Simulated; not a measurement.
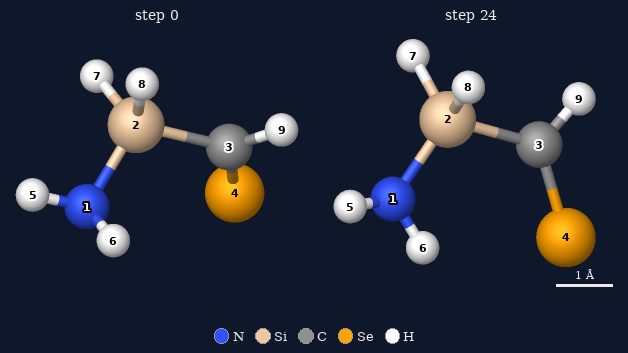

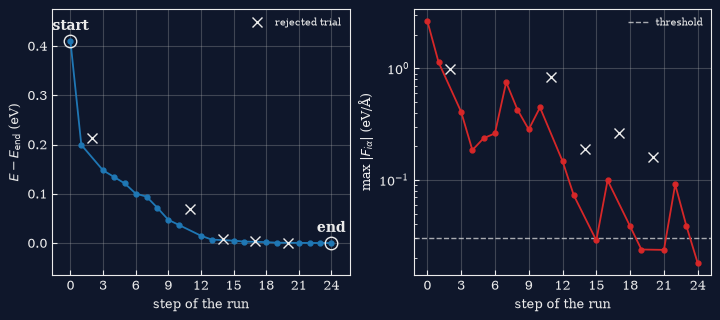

First and last geometry of a relaxation of CH$_{5}$NSeSi (coarse preliminary run), with the history of the run. Style: ball-and-stick. Shown at a tilt.

The start comes from a force field.

Method: RKS PBE-D4/def2-SVP. (force threshold 0.03 eV/Å; at most 200 steps)

Question: What do the curves and the structures tell?

Answer: It converged. Over 19 accepted moves (24 points after the start) the energy falls by 0.410 eV. Largest force component: 2.7 eV/Å at the start, 0.018 eV/Å at the end. The line search rejected the trial steps at points 2, 11, 14, 17, 20 of the run, counted from 0. The forces were under the threshold at step 15 (counted from 0), but the run went on from there. The atom that moves furthest after the best rigid fit is Se4 (1.41 Å). By element the largest moves are Se 1.41 Å, H 1.08 Å, N 0.21 Å, Si 0.19 Å, C 0.09 Å. Some distances before and after: Si2–C3 1.835 → 1.894 Å, N1–H6 1.084 → 1.029 Å, N1–H5 1.070 → 1.021 Å, Si2–H7 1.462 → 1.508 Å. Among the angles between lasting bonds that change: Si2–N1–H5 110.4° → 122.0°, N1–Si2–H8 109.1° → 116.7°, H5–N1–H6 104.3° → 111.8°. Among other motions, groups turn about Si2–C3 by about 70°, N1–Si2 by about 35°.

Time and hardware: the run behind this (9 atoms in its input) took 30 s of wall time on 4 threads of Arm Neoverse V1. The command was `dft run in.yaml --threads 4 --pin off --events-out ev --progress --plain --max-ram 10444MiB`. The host was shared, and the program was a development build.
